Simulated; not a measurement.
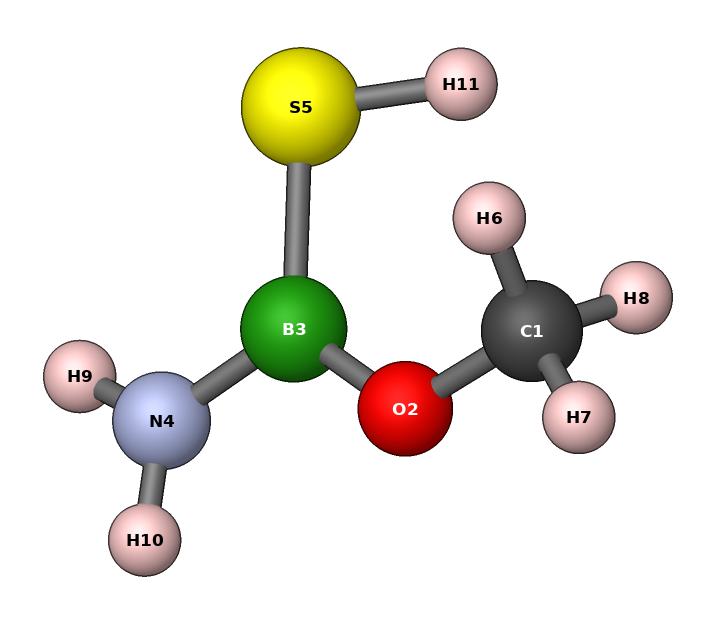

The questions are on Mulliken charges. The computed structure is the end point of a PBE-D4/def2-SVP optimisation. No frequency run is at hand to confirm it as a minimum. Properties computed with RKS PBE-D4/def2-SVP.

**Which atom carries the highest charge (most positive or least negative)?**

H10 (0.13 e).

**And the lowest?**

O2 (−0.20 e).

List the Mulliken charges.

```
atom  value (e)
  C1       0.11
  O2      −0.20
  B3      −0.08
  N4      −0.07
  S5      −0.18
  H6       0.03
  H7       0.04
  H8       0.03
  H9       0.12
 H10       0.13
 H11       0.07
```

Mulliken values depend strongly on the basis set and can even reverse the polarity of a bond.

The run behind this (11 atoms in its input) took 33 s of wall time on 4 threads of Arm Neoverse V1. The host was shared with other jobs. The program was a development build.
